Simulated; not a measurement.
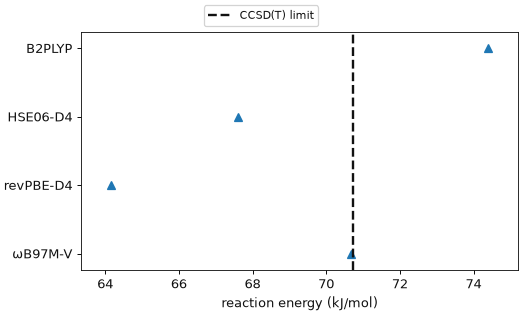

Electronic reaction energy of CH₇FN₂Si (CN[SiH](N)F) + CH₄ (C) → C₂H₈FNSi (CN[SiH](C)F) + NH₃ (N) (SMILES in brackets) at several levels (functionals in def2-TZVPP unless a basis is named), isolated molecules at PBE0-D4 triple-zeta geometries, minima by their frequencies, no zero-point or thermal terms. The line is frozen-core CCSD(T) at the basis limit (MP2 extrapolated from triple and quadruple zeta, plus CCSD(T) less MP2 in a smaller set). B2PLYP holds a correlation term that converges slowly with the basis, so part of the distance to the limit is basis error. No dispersion term is added to B2PLYP.

Q: What range do the values span, the line included?

A: From 64.2 kJ/mol (revPBE-D4) to 74.4 kJ/mol (B2PLYP).

Q: Give the values.

A:
```
        level  kJ/mol  less CCSD(T) limit
       B2PLYP    74.4                 3.7
     HSE06-D4    67.6                −3.1
    revPBE-D4    64.2                −6.6
      ωB97M-V    70.7                −0.1
CCSD(T) limit    70.7                 0.0
```

Caveats: one conformer of each flexible molecule.
